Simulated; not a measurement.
```sh
dft run in.yaml --threads 2 --pin off --events-out ev --progress --plain --max-ram 4352MiB
```

```yaml
crystal:
  periodic: [false, false, false]
  atoms:
    - {symbol: Al, position_ang: [0.810106, -0.134389, -0.496374]}
    - {symbol: Se, position_ang: [-0.477128, 0.840866, 1.346633]}
    - {symbol: Se, position_ang: [-1.971013, -0.067947, -0.215084]}
    - {symbol: H, position_ang: [-2.100342, -1.418875, 0.365963]}
basis:
  gaussian: {orbitals: def2-TZVPP}
correlation: {method: ccsd_t}
```

Describe the molecule in this file.

The molecule is AlHSe₂. The point group is C1. Coordination, clear cases only: 1 Se trigonal pyramidal.

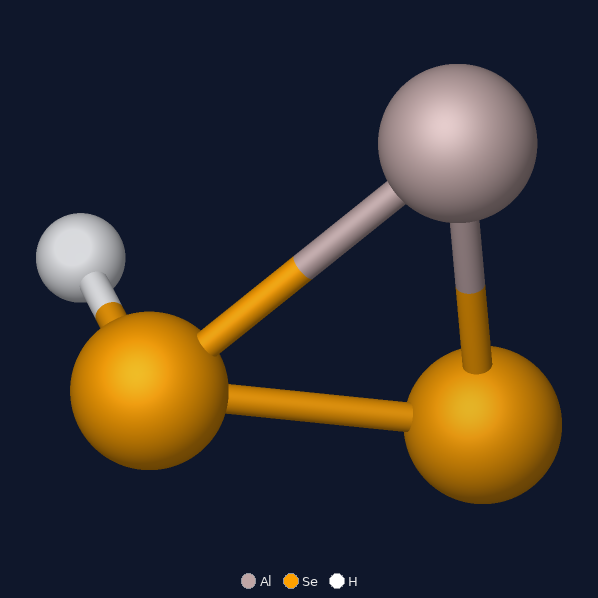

The CCSD(T)/def2-TZVPP run behind this (4 atoms in its input) needed 32 s of wall time on 2 threads of Intel Xeon Platinum 8488C. The host was shared with other jobs. The program was a development build.
